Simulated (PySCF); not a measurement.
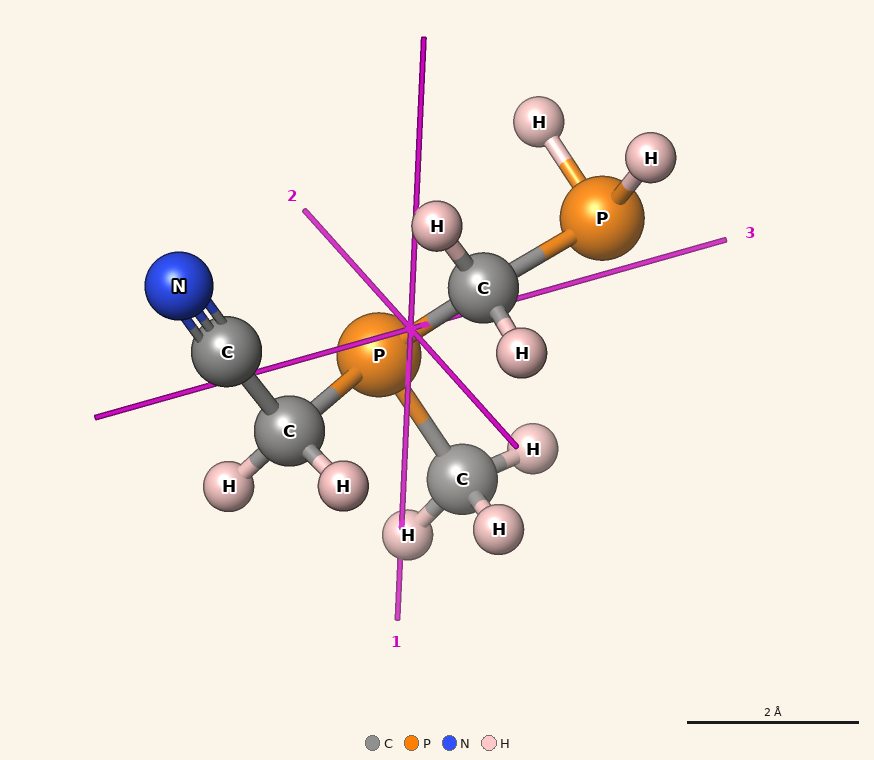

The three principal axes of inertia are drawn and numbered. Depth is shown by fading: the farther an atom, the more it takes the colour of the background. Computed geometry: PBE0-D3(BJ)/def2-SVP optimisation. No frequency run is at hand to confirm it as a minimum. Masses are those of the most abundant isotopes; constants are for the rigid equilibrium geometry.

Which line is the a axis (least moment of inertia), which b and which c?

a is line 3, b is line 1, c is line 2; the moments are 192, 501, 648 u Å².

What kind of rotor is it, and what are its rotational constants in cm⁻¹?

An asymmetric top (C1): A = 0.0877, B = 0.0337, C = 0.0260 cm⁻¹. Ray's parameter κ is −0.75, nearer the prolate limit.

The PBE0-D3(BJ)/def2-SVP geometry optimisation behind this (16 atoms in its input) took 79 s (wall time) on one thread of Arm Neoverse V1, with a peak memory of 0.66 GiB. The host was shared with other jobs, which can slow a run.
